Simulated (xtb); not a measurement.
**CH3Cl2FSi: energy and gradient calculation**

The run: energy and gradient calculation of CH3Cl2FSi. Method and program: GFN2-xTB (xtb 6.7.1).

The geometry comes from this level: GFN2-xTB.

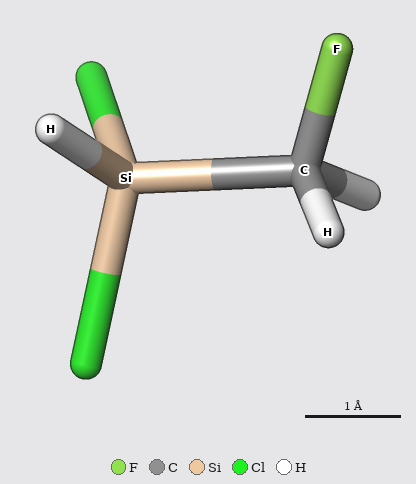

**Figure 1.** The input geometry (stick view, seen at a tilt).

The input (input.xyz):
```
8

F      0.290590    -0.867040     1.760500
C      0.453150     0.187640     0.887070
Si    -0.332110    -0.220690    -0.821860
Cl    -2.324820    -0.333720    -0.641130
Cl     0.183590     1.292020    -2.051260
H     -0.004130     1.058000     1.369000
H      1.530570     0.362010     0.817540
H      0.203160    -1.478220    -1.319860
```

File .CHRG:
```
0
```

File .UHF:
```
0
```

Run on 1 thread of Intel Xeon @ 2.90GHz (Ice Lake), 16 GiB of memory available, shared host.

Launched with:
```bash
xtb input.xyz --gfn 2 --json --grad > xtb.out 2> xtb.err
```

Output:
```
* xtb version 6.7.1
   ID    Z sym.   atoms
    1    9 F      1
    2    6 C      2
    3   14 Si     3
    4   17 Cl     4, 5
    5    1 H      6-8

           -------------------------------------------------
          |                Calculation Setup                |
           -------------------------------------------------

          program call               : xtb input.xyz --gfn 2 --json --grad
          coordinate file            : input.xyz
          omp threads                :                     1

           -------------------------------------------------
          |                 G F N 2 - x T B                 |
           -------------------------------------------------

      * Hamiltonian:
        H0-scaling (s, p, d)           1.850000    2.230000    2.230000
        zeta-weighting                 0.500000
      * Dispersion:
        s8                             2.700000
        a1                             0.520000
        a2                             5.000000
        s9                             5.000000
      * Repulsion:
        kExp                           1.500000    1.000000
        rExp                           1.000000
      * Coulomb:
        alpha                          2.000000
        third order                    shell-resolved
        anisotropic                    true
        a3                             3.000000
        a5                             4.000000
        cn-shift                       1.200000
        cn-exp                         4.000000
        max-rad                        5.000000

          ...................................................
          :                      SETUP                      :
          :.................................................:
          :  # basis functions                  41          :
          :  # atomic orbitals                  38          :
          :  # shells                           16          :
          :  # electrons                        32          :
          :  max. iterations                   250          :
          :  Hamiltonian                  GFN2-xTB          :
          :  restarted?                      false          :
          :  GBSA solvation                  false          :
          :  PC potential                    false          :
          :  electronic temp.          300.0000000     K    :
          :  accuracy                    1.0000000          :
          :  -> integral cutoff          0.2500000E+02      :
          :  -> integral neglect         0.1000000E-07      :
          :  -> SCF convergence          0.1000000E-05 Eh   :
          :  -> wf. convergence          0.1000000E-03 e    :
          :  Broyden damping             0.4000000          :
          :  net charge                          0          :
          :  unpaired electrons                  0          :
          ...................................................

 iter      E             dE          RMSdq      gap      omega  full diag
   1    -19.2856378 -0.192856E+02  0.673E+00    6.78       0.0  T
   2    -19.3683154 -0.826776E-01  0.340E+00    5.49       1.0  T
   3    -19.3756251 -0.730972E-02  0.255E+00    6.28       1.0  T
   4    -19.3811096 -0.548449E-02  0.946E-01    5.77       1.0  T
   5    -19.3848225 -0.371293E-02  0.625E-01    6.07       1.0  T
   6    -19.3851732 -0.350690E-03  0.216E-01    6.04       1.0  T
   7    -19.3853595 -0.186260E-03  0.101E-01    5.97       1.0  T
   8    -19.3853844 -0.248955E-04  0.279E-02    5.99       1.3  T
   9    -19.3853836  0.763152E-06  0.235E-02    5.98       1.5  T
  10    -19.3853856 -0.198359E-05  0.528E-03    5.99       6.7  T
  11    -19.3853854  0.180800E-06  0.730E-03    5.99       4.8  T
  12    -19.3853857 -0.231728E-06  0.173E-03    5.99      20.4  T
  13    -19.3853857  0.473054E-08  0.178E-03    5.98      19.9  T
  14    -19.3853857 -0.178467E-07  0.618E-04    5.99      57.3  T
  15    -19.3853857 -0.357538E-09  0.367E-04    5.99      96.4  T

   *** convergence criteria satisfied after 15 iterations ***

         #    Occupation            Energy/Eh            Energy/eV
      -------------------------------------------------------------
         1        2.0000           -1.0841579             -29.5014
       ...           ...                  ...                  ...
        10        2.0000           -0.4908310             -13.3562
        11        2.0000           -0.4701786             -12.7942
        12        2.0000           -0.4627055             -12.5909
        13        2.0000           -0.4580801             -12.4650
        14        2.0000           -0.4545739             -12.3696
        15        2.0000           -0.4506900             -12.2639
        16        2.0000           -0.4288187             -11.6688 (HOMO)
        17                         -0.2088685              -5.6836 (LUMO)
        18                         -0.2048775              -5.5750
        19                         -0.1807184              -4.9176
        20                         -0.0777668              -2.1161
        21                         -0.0643807              -1.7519
       ...                                ...                  ...
        38                          0.7513285              20.4447
      -------------------------------------------------------------
                  HL-Gap            0.2199502 Eh            5.9851 eV
             Fermi-level           -0.3188436 Eh           -8.6762 eV

 SCC (total)                   0 d,  0 h,  0 min,  0.007 sec
 SCC setup                      ...        0 min,  0.000 sec (  0.844%)
 Dispersion                     ...        0 min,  0.000 sec (  0.321%)
 classical contributions        ...        0 min,  0.000 sec (  0.147%)
 integral evaluation            ...        0 min,  0.001 sec ( 15.138%)
 iterations                     ...        0 min,  0.004 sec ( 56.664%)
 molecular gradient             ...        0 min,  0.002 sec ( 25.978%)
 printout                       ...        0 min,  0.000 sec (  0.815%)

         :::::::::::::::::::::::::::::::::::::::::::::::::::::
         ::                     SUMMARY                     ::
         :::::::::::::::::::::::::::::::::::::::::::::::::::::
         :: total energy             -19.310706261107 Eh    ::
         :: gradient norm              0.000314518299 Eh/a0 ::
         :: HOMO-LUMO gap              5.985149783905 eV    ::
         ::.................................................::
         :: SCC energy               -19.385380751546 Eh    ::
         :: -> isotropic ES            0.037177179158 Eh    ::
         :: -> anisotropic ES         -0.000581728245 Eh    ::
         :: -> anisotropic XC         -0.003302638794 Eh    ::
         :: -> dispersion             -0.005856348792 Eh    ::
         :: repulsion energy           0.074674490439 Eh    ::
         :: add. restraining           0.000000000000 Eh    ::
         :: total charge              -0.000000000000 e     ::
         :::::::::::::::::::::::::::::::::::::::::::::::::::::

           -------------------------------------------------
          |                Property Printout                |
           -------------------------------------------------

    * Orbital Energies and Occupations

         #    Occupation            Energy/Eh            Energy/eV
      -------------------------------------------------------------
         1        2.0000           -1.0841579             -29.5014
       ...           ...                  ...                  ...
         4        2.0000           -0.7312342             -19.8979
         5        2.0000           -0.6089749             -16.5711
         6        2.0000           -0.5469796             -14.8841
         7        2.0000           -0.5462462             -14.8641
         8        2.0000           -0.5175142             -14.0823
         9        2.0000           -0.4919547             -13.3868
        10        2.0000           -0.4908310             -13.3562
        11        2.0000           -0.4701786             -12.7942
        12        2.0000           -0.4627055             -12.5909
        13        2.0000           -0.4580801             -12.4650
        14        2.0000           -0.4545739             -12.3696
        15        2.0000           -0.4506900             -12.2639
        16        2.0000           -0.4288187             -11.6688 (HOMO)
        17                         -0.2088685              -5.6836 (LUMO)
        18                         -0.2048775              -5.5750
        19                         -0.1807184              -4.9176
        20                         -0.0777668              -2.1161
        21                         -0.0643807              -1.7519
        22                         -0.0539527              -1.4681
        23                         -0.0056480              -0.1537
        24                         -0.0018927              -0.0515
        25                         -0.0016111              -0.0438
        26                         -0.0007266              -0.0198
        27                         -0.0003103              -0.0084
       ...                                ...                  ...
        38                          0.7513285              20.4447
      -------------------------------------------------------------
                  HL-Gap            0.2199502 Eh            5.9851 eV
             Fermi-level           -0.3188436 Eh           -8.6762 eV

     #   Z          covCN         q      C6AA      α(0)
     1   9 F        0.789    -0.264    11.920     4.078
     2   6 C        3.501     0.007    22.049     6.965
     3  14 Si       3.407     0.524   105.600    20.200
     4  17 Cl       0.808    -0.160   104.061    15.605
     5  17 Cl       0.808    -0.204   105.473    15.711
     6   1 H        0.924     0.058     2.226     2.333
     7   1 H        0.924     0.051     2.307     2.375
     8   1 H        0.921    -0.012     3.266     2.826

 Mol. C6AA /au·bohr⁶  :       1876.072285
 Mol. C8AA /au·bohr⁸  :      74444.402499
 Mol. α(0) /au        :         70.093934

Wiberg/Mayer (AO) data.
largest (>0.10) Wiberg bond orders for each atom

 ---------------------------------------------------------------------------
     #   Z sym  total        # sym  WBO       # sym  WBO       # sym  WBO
 ---------------------------------------------------------------------------
     1   9 F    0.991 --     2 C    0.950
     2   6 C    3.874 --     7 H    0.980     6 H    0.973     1 F    0.950
                             3 Si   0.846
     3  14 Si   4.053 --     4 Cl   1.188     5 Cl   1.124     8 H    0.872
                             2 C    0.846
     4  17 Cl   1.327 --     3 Si   1.188
     5  17 Cl   1.263 --     3 Si   1.124
     6   1 H    0.997 --     2 C    0.973
     7   1 H    0.997 --     2 C    0.980
     8   1 H    1.000 --     3 Si   0.872
 ---------------------------------------------------------------------------

Topologies differ in total number of bonds
Writing topology from bond orders to xtbtopo.mol

molecular dipole:
                 x           y           z       tot (Debye)
 q only:        0.308       0.002      -0.438
   full:        0.336       0.160      -0.309       1.229
molecular quadrupole (traceless):
                xx          xy          yy          xz          yz          zz
 q only:        0.560      -0.191       1.799      -0.453       5.798      -2.359
  q+dip:        1.480      -0.807       1.803      -0.243       7.840      -3.283
   full:        1.145      -0.300       1.428       0.067       6.960      -2.572

           -------------------------------------------------
          | TOTAL ENERGY              -19.310706261107 Eh   |
          | GRADIENT NORM               0.000314518299 Eh/α |
          | HOMO-LUMO GAP               5.985149783905 eV   |
           -------------------------------------------------

------------------------------------------------------------------------
------------------------------------------------------------------------
 total:
 *  cpu-time:     0 d,  0 h,  0 min,  0.016 sec
 * ratio c/w:     1.000 speedup
 SCF:
 *  cpu-time:     0 d,  0 h,  0 min,  0.008 sec
 * ratio c/w:     1.000 speedup
```

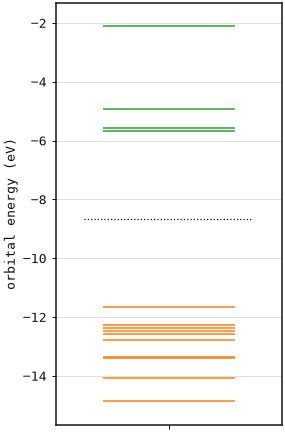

**Figure 2.** Orbital energies near the frontier; the dotted line parts filled from empty levels, and levels within 0.02 eV of each other stand side by side. Highest filled −11.67 eV, lowest empty −5.68 eV, 5.99 eV apart.

Summary:

```json
{"quantity": "outcome", "value": "converged"}
{"quantity": "electrons treated", "value": "32"}
{"quantity": "total energy", "value": "−19.310706 hartree"}
{"quantity": "dispersion energy", "value": "−0.005856 hartree"}
{"quantity": "basis functions", "value": "41"}
{"quantity": "largest force", "value": "0.010 eV/Å"}
{"quantity": "HOMO", "value": "−11.67 eV"}
{"quantity": "LUMO", "value": "−5.68 eV"}
{"quantity": "dipole moment", "value": "1.23 D"}
{"quantity": "peak memory", "value": "0.07 GiB"}
```
